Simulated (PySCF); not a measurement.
**NMR shielding calculation of C3H10Si3**

The run: NMR shielding calculation of C3H10Si3, SMILES [SiH3]C#C[SiH2]C[SiH3]. Method and program: GIAO wB97X-D/pcSseg-1 NMR shielding, non-relativistic, gas phase (PySCF 2.14.0).

The geometry comes from this level: PBE0-D3(BJ)/def2-SVP. It belongs to a series of runs on one base structure; here: constitutional isomer. Figures and captions count atoms from 1; the log counts them from 0 in places.

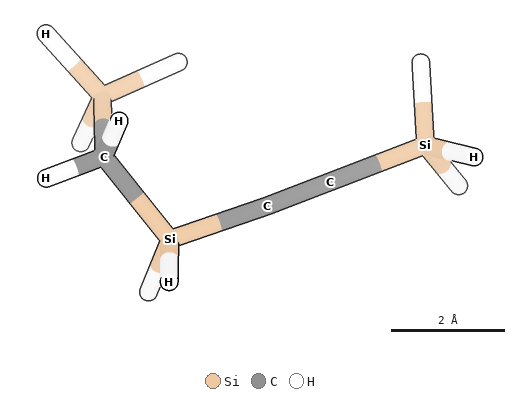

Figure 1. The structure as given in the input (stick view, seen at a tilt).

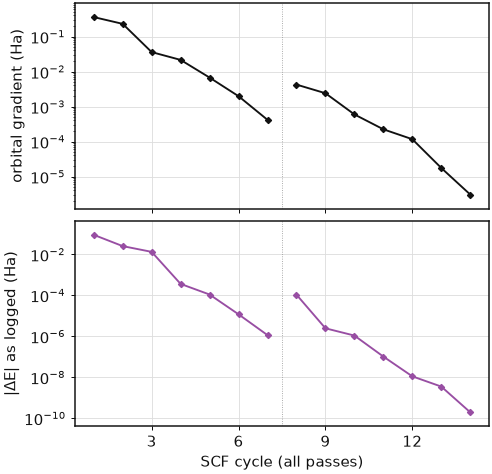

Figure 2. Convergence of the self-consistent field: orbital gradient and size of the energy change against the SCF cycle. The dotted line marks the change from a coarse to the final integration grid. The first 7 cycles use a coarse grid, the final grid takes over at cycle 8, and the field converges after 14 cycles in all.

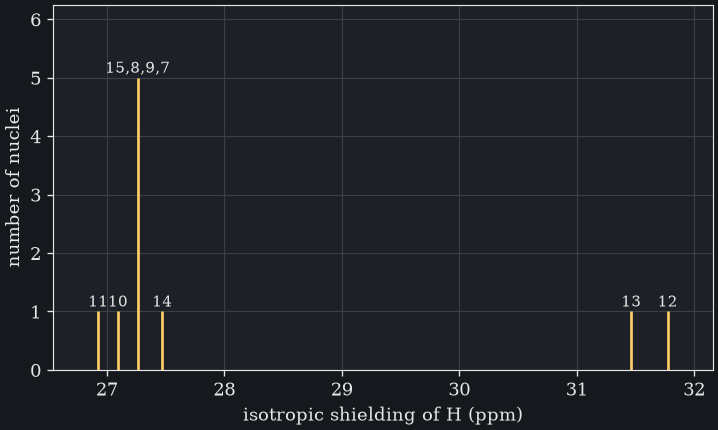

Figure 3. Isotropic shieldings of the hydrogen nuclei in this fixed geometry, labelled by atom number; shielding grows to the right, so chemical shift grows to the left. The least shielded is H11 (26.9 ppm), the most shielded H12 (31.8 ppm).

The input that produced these results follows, with the program's output.

**Input**
```
{"job": {"kind": "nmr", "xc": "wB97X-D", "basis": "pcSseg-1", "pop": false}, "charge": 0, "multiplicity": 1}
Si     3.360279     0.875273     0.265132
C      1.819617    -0.054371    -0.092289
C      0.789134    -0.669987    -0.335684
Si    -0.791017    -1.553754    -0.661505
C     -2.115742    -0.929223     0.511246
Si    -2.460019     0.922358     0.428603
H      4.376747    -0.049675     0.845087
H      3.064577     1.965718     1.239156
H      3.888232     1.467137    -0.998148
H     -1.184433    -1.301267    -2.079964
H     -0.557707    -3.017805    -0.478796
H     -3.050596    -1.473189     0.289388
H     -1.823782    -1.193041     1.542086
H     -2.877768     1.300517    -0.956849
H     -1.238015     1.700629     0.789588
H     -3.560383     1.290798     1.372137
```

The first line tells a small driver script what to run in PySCF; the rest is the geometry in Å.

Run as:
```bash
OMP_NUM_THREADS=1 python <driver script> task.json out
```

**What the program printed**
```
coarse grid: 14336 points
cycle   1  E = -988.5845968492  dE =  8.930e-02  |g| = 3.600e-01  |ddm| = 3.560e+00
cycle   2  E = -988.6096854309  dE = -2.509e-02  |g| = 2.304e-01  |ddm| = 6.813e-01
cycle   3  E = -988.6228251343  dE = -1.314e-02  |g| = 3.596e-02  |ddm| = 2.315e-01
cycle   4  E = -988.6231822528  dE = -3.571e-04  |g| = 2.150e-02  |ddm| = 7.744e-02
cycle   5  E = -988.6232905458  dE = -1.083e-04  |g| = 6.721e-03  |ddm| = 2.169e-02
cycle   6  E = -988.6233022384  dE = -1.169e-05  |g| = 1.975e-03  |ddm| = 7.932e-03
cycle   7  E = -988.6233033622  dE = -1.124e-06  |g| = 4.164e-04  |ddm| = 2.789e-03
final grid: 123128 points
cycle   8  E = -988.6691209191  dE = -1.066e-04  |g| = 4.236e-03  |ddm| = 3.808e-02
cycle   9  E = -988.6691233436  dE = -2.425e-06  |g| = 2.400e-03  |ddm| = 6.751e-03
cycle  10  E = -988.6691244132  dE = -1.070e-06  |g| = 5.956e-04  |ddm| = 1.973e-03
cycle  11  E = -988.6691245140  dE = -1.008e-07  |g| = 2.234e-04  |ddm| = 8.114e-04
cycle  12  E = -988.6691245249  dE = -1.089e-08  |g| = 1.165e-04  |ddm| = 3.136e-04
cycle  13  E = -988.6691245283  dE = -3.450e-09  |g| = 1.756e-05  |ddm| = 9.790e-05
cycle  14  E = -988.6691245285  dE = -1.910e-10  |g| = 3.054e-06  |ddm| = 5.546e-05
converged SCF energy = -988.6691245285

GIAO shielding tensors (ppm)
atom      isotropic    diamagn.    paramagn.     s11        s22        s33       span
  0 Si     447.491     881.198    -433.707    441.649    442.142    458.683     17.034
  1 C       70.057     264.487    -194.430    -25.540    -23.901    259.610    285.150
  2 C       66.034     265.468    -199.434    -36.328    -30.612    265.042    301.370
  3 Si     416.258     882.327    -466.069    390.169    398.470    460.135     69.966
  4 C      197.965     259.572     -61.608    186.995    197.706    209.193     22.198
  5 Si     419.781     879.901    -460.120    394.337    400.971    464.035     69.698
  6 H       27.286      27.839      -0.554     23.917     25.662     32.279      8.362
  7 H       27.248      29.238      -1.990     23.766     26.156     31.823      8.057
  8 H       27.264      28.273      -1.009     23.924     25.690     32.179      8.256
  9 H       27.095      29.822      -2.728     23.938     25.403     31.943      8.006
 10 H       26.927      28.719      -1.792     23.069     25.325     32.385      9.316
 11 H       31.775      28.606       3.169     26.446     28.589     40.290     13.844
 12 H       31.465      32.641      -1.176     26.998     28.527     38.871     11.873
 13 H       27.472      29.505      -2.033     24.363     25.599     32.453      8.090
 14 H       27.200      30.882      -3.682     23.236     26.946     31.418      8.181
 15 H       27.317      28.438      -1.121     23.810     25.035     33.106      9.296
```

**Results in brief**

| quantity | value |
| --- | --- |
| outcome | converged |
| total energy | −988.669125 hartree |
| HOMO | −9.92 eV |
| LUMO | 1.06 eV |
| dipole moment | 0.75 D |
| isotropic shielding, Si | 416.3 to 447.5 ppm |
| isotropic shielding, C | 66.0 to 198.0 ppm |
| isotropic shielding, H | 26.9 to 31.8 ppm |
| hardware | 1 CPU thread, shared host |
| wall time | 61 s |
| peak memory | 0.86 GiB |

Hardware used: one thread of AMD EPYC. The machine was shared with other jobs.
